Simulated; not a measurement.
# Run report: LiTa₃, geometry relaxation

- system: LiTa₃ (8 atoms in the cell)
- method: DFT PBE, scalar-relativistic, plane waves, PAW

The structure was made by swapping elements on the sites of another compound; it need not be a known phase. The run did not end well. It belongs to a series of runs on one base structure; here: ReO3 type (Pm-3m, No. 221); cell x2, atoms moved at random (sigma 0.1 Å) and cell strained at random (1.5 %), then relaxed without symmetry. Figures and captions count atoms from 1; the log counts them from 0 in places.

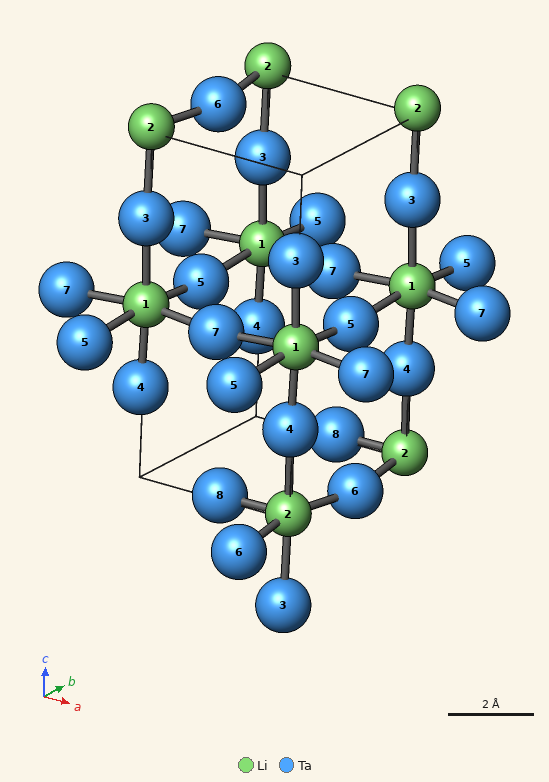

Figure 1. The input geometry (ball-and-stick view of the cell of the calculation, set on other vectors, seen at an oblique angle; bonded neighbours outside the cell are drawn too; atoms are numbered from 1 in the order of the input).

### Outcome

```tsv
quantity	value
outcome	stopped at the time limit
space group (tolerance 0.01 Å)	P1 (1)
hardware	1 thread of AMD EPYC (Zen 3), 32 GiB of memory available, shared host
wall time	2.7 min
peak memory	0.75 GiB
```

### Diagnosis

The run was cut off by its time limit, so the output is incomplete.

### The input
```yaml
crystal:
  lattice:
    - [-0.0390828522, 4.5046072721, 0.0366331369]
    - [-0.093140951, 0.0366331369, 4.3901989908]
    - [8.8767080338, -0.0781657044, -0.1862819019]
  atoms:
    - { symbol: Li, position: [1.0045950809, -0.003043541, 0.4995791518] }
    - { symbol: Li, position: [1.0300161722, -0.0305664247, -0.0087769798] }
    - { symbol: Ta, position: [-0.0205243207, -0.0033157013, 0.2448092142] }
    - { symbol: Ta, position: [-0.0047659771, -0.011364427, 0.7387343671] }
    - { symbol: Ta, position: [0.4872442915, 0.9915162716, 0.5190950278] }
    - { symbol: Ta, position: [0.5226887268, 1.035182363, 0.0049389309] }
    - { symbol: Ta, position: [0.9755646284, 0.489995922, 0.5136162333] }
    - { symbol: Ta, position: [0.0051813981, 0.5315955373, 0.9880040547] }
basis:
  ecutwfc: 420
kpoints:
  mp_grid: { grid: [6, 6, 4] }
hamiltonian:
  xc: pbe
scf:
  occupations: { method: gaussian, width: 0.1 }
output:
  forces: true
  stress: true
  eigenvalues: true
relax:
  adjacent_minimum: "off"
  f_tol: 0.015
  max_steps: 120
  cell: { stress_tol: 0.15 }
```

Run as:
```bash
dft run input.yaml --threads 1 --pin off --max-ram 2560MiB --backend cpu --events-out ev --progress --plain --runs-dir out
```

### Output
```
Engine: dft, x86_64-unknown-linux-gnu
Pseudopotentials: kind: paw
Pseudopotential: Li, paw, valence charge 3, recommended cutoff 420 eV (normal), Li.paw
Pseudopotential: Ta, paw, valence charge 13, recommended cutoff 420 eV (normal), Ta.paw
Functional definition: PBE
  parameter kappa = 0.804
  parameter beta = 0.06672455060314922
  exchange = pbe_x(kappa = kappa, mu = beta*pi^2/3)
  correlation = pbe_c(beta = beta)
Crystal: 8 atoms, lattice volume = 175.444 Å³
Basis set: ecut = 420 eV, 3461 PW (Γ), exchange–correlation on 64×60×120 points (8 copies of the dense FFT grid, shifted against one another)
Bands: 51, of which v1, the nominal top of the filled ones, is band 42 counted from 1 (41 counted from 0)
Symmetry: 1 space group operations
Space group: P1 (ITA 1), of the structure as read, at distance tolerance 5.6e-5 Å
k-points: 76 of 144 (time reversal used)
Non-local potential: Li, projectors of the file, l = 0: 3, l = 1: 2, l = 2: 1
Non-local potential: Ta, projectors of the file, l = 0: 3, l = 1: 2, l = 2: 2, l = 3: 1
PAW form: soft (Blöchl's): semilocal exchange-correlation on the pseudo side does not see the compensation charge
PAW one-centre angular grid: Li, 110 points (default); XC on 64 Gauss nodes
PAW one-centre angular grid: Ta, 590 points (default); XC on 64 Gauss nodes
Initial density: superposition of atomic densities (neutral atoms: chi_scale 0, normalization atom), corrected by the library's trained network
Initial wavefunctions: pseudopotential atomic-orbital guess
Functional: x = pbe(κ = 0.804, μ = 0.2195149727645171), c = pbe(β = 0.06672455060314922)
SCF iter   1: F=—  HF=-59984.528868 eV  |F-HF|=—  |Δ(HF+E_count)|=         —  Δρ=9.34e-3  dr2=3.13e-1  ethr=1.77e-3  ⟨swp⟩=7.0  Hψ=16173  notcnv=0
preconditioner: auto → Kerker (q_TF=auto, 2.413 Å⁻¹)  [metal: Δε(μ)=0.004 eV  Ē_g=2.783 eV  σ=0.100 eV  W_gap=0.02  n_scr=40 (ndim 8)  ℏωp=15.9 eV  f_vac=0.007  D(μ)=12.35/eV (n_scr^D=148)]
SCF iter   2: F=—  HF=-59984.478945 eV  |F-HF|=—  |Δ(HF+E_count)|=   4.99e-2  Δρ=5.23e-3  dr2=1.13e-1  ethr=3.73e-4  ⟨swp⟩=1.1  Hψ=4505  notcnv=0  defer=3
SCF iter   3: F=—  HF=-59984.451684 eV  |F-HF|=—  |Δ(HF+E_count)|=   2.73e-2  Δρ=9.89e-4  dr2=2.98e-3  ethr=1.34e-4  ⟨swp⟩=2.0  Hψ=4873  notcnv=0  defer=3
SCF iter   4: F=—  HF=-59984.451134 eV  |F-HF|=—  |Δ(HF+E_count)|=   5.50e-4  Δρ=2.91e-4  dr2=3.90e-4  ethr=3.55e-6  ⟨swp⟩=2.0  Hψ=4967  notcnv=0  defer=3
SCF iter   5: F=—  HF=-59984.451096 eV  |F-HF|=—  |Δ(HF+E_count)|=   3.78e-5  Δρ=1.20e-4  dr2=5.58e-5  ethr=4.64e-7  ⟨swp⟩=1.8  Hψ=4125  notcnv=0  defer=3
SCF iter   6: F=—  HF=-59984.451143 eV  |F-HF|=—  |Δ(HF+E_count)|=   4.65e-5  Δρ=4.65e-5  dr2=8.61e-6  ethr=6.65e-8  ⟨swp⟩=2.0  Hψ=4791  notcnv=0  defer=111
SCF iter   7: F=—  HF=-59984.451146 eV  |F-HF|=—  |Δ(HF+E_count)|=   3.61e-6  Δρ=1.52e-5  dr2=5.76e-7  ethr=1.02e-8  ⟨swp⟩=2.0  Hψ=4985  notcnv=0  defer=111
SCF iter   8: F=-59984.451147 eV  HF=-59984.451147 eV  |F-HF|=9.70e-9  |Δ(HF+E_count)|=   4.84e-7  Δρ=4.61e-6  dr2=6.29e-8  ethr=1.19e-10  ⟨swp⟩=12.5  Hψ=16349  notcnv=0
SCF 1 converged in 8 iterations: F = -59984.451147 eV  dr2 = 6.29e-8
  greatest PAW one-centre occupation: 1.001 electrons in one spin orbital (limit 2), on the Li atom at site 0 (counted from 0), in its partial waves of l = 0
relax step   1: F+E_penalty+E_count = -59984.45114675 eV  Δ(F+E_penalty+E_count) = +0.000e0 eV  max|allowed force component| = 3.398e0 eV/Å  Δτ_max = 0.0000 Å  P = -1.449 GPa  Ω = 175.444 Å³  (8 SCF iters, dr2 threshold 1.00e-7 eV, accepted)
Crystal: 8 atoms, lattice volume = 165.383 Å³
Basis set: ecut = 420 eV, 3239 PW (Γ), exchange–correlation on 64×60×120 points (8 copies of the dense FFT grid, shifted against one another)
Initial density: handed on by an earlier stage of this run
Initial wavefunctions: those handed on with the density
iter 1 solved again at ethr=1.66e-3 eV; its pass at ethr=3.10e-3 eV (dr2=1.40e0 eV) is discarded
SCF iter   1: F=—  HF=-59985.463683 eV  |F-HF|=—  |Δ(HF+E_count)|=         —  Δρ=1.81e-2  dr2=1.45e0  ethr=1.66e-3  ⟨swp⟩=1.0  Hψ=22710  notcnv=0
preconditioner: auto → Kerker (q_TF=auto, 2.437 Å⁻¹)  [metal: Δε(μ)=0.004 eV  Ē_g=2.990 eV  σ=0.100 eV  W_gap=0.02  n_scr=40 (ndim 8)  ℏωp=16.3 eV  f_vac=0.003  D(μ)=11.04/eV (n_scr^D=120)]
SCF iter   2: F=—  HF=-59985.299585 eV  |F-HF|=—  |Δ(HF+E_count)|=   1.64e-1  Δρ=9.63e-3  dr2=3.68e-1  ethr=1.66e-3  ⟨swp⟩=1.0  Hψ=3876  notcnv=0
SCF iter   3: F=—  HF=-59985.235069 eV  |F-HF|=—  |Δ(HF+E_count)|=   6.45e-2  Δρ=1.40e-3  dr2=5.90e-3  ethr=4.38e-4  ⟨swp⟩=2.1  Hψ=5675  notcnv=0
SCF iter   4: F=—  HF=-59985.234731 eV  |F-HF|=—  |Δ(HF+E_count)|=   3.38e-4  Δρ=4.09e-4  dr2=7.45e-4  ethr=7.02e-6  ⟨swp⟩=2.0  Hψ=5071  notcnv=0
SCF iter   5: F=—  HF=-59985.234716 eV  |F-HF|=—  |Δ(HF+E_count)|=   1.42e-5  Δρ=1.64e-4  dr2=1.20e-4  ethr=8.87e-7  ⟨swp⟩=2.1  Hψ=4565  notcnv=0
SCF iter   6: F=—  HF=-59985.234729 eV  |F-HF|=—  |Δ(HF+E_count)|=   1.25e-5  Δρ=6.43e-5  dr2=1.38e-5  ethr=1.43e-7  ⟨swp⟩=2.0  Hψ=4714  notcnv=0
SCF iter   7: F=—  HF=-59985.234735 eV  |F-HF|=—  |Δ(HF+E_count)|=   5.88e-6  Δρ=1.73e-5  dr2=9.29e-7  ethr=1.64e-8  ⟨swp⟩=2.0  Hψ=5034  notcnv=0
```

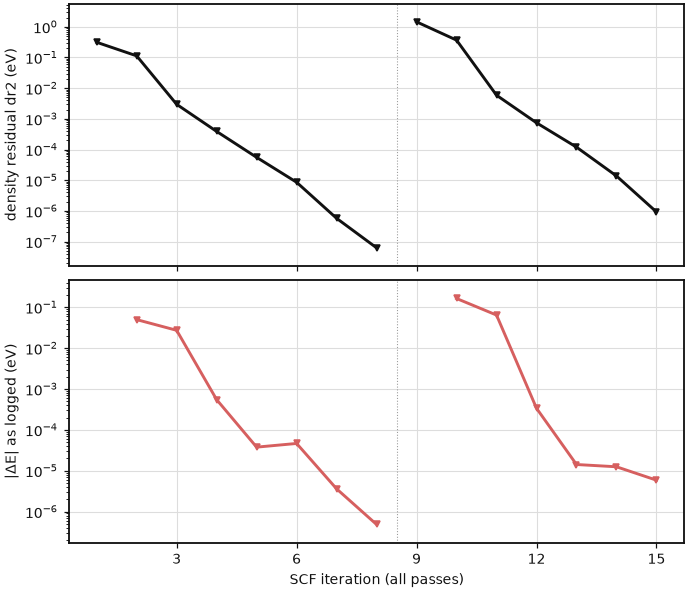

Figure 2. Convergence of the self-consistent field: density residual dr2 and size of the energy change against the SCF iteration. Dotted lines part the SCF passes that the log prints in full.
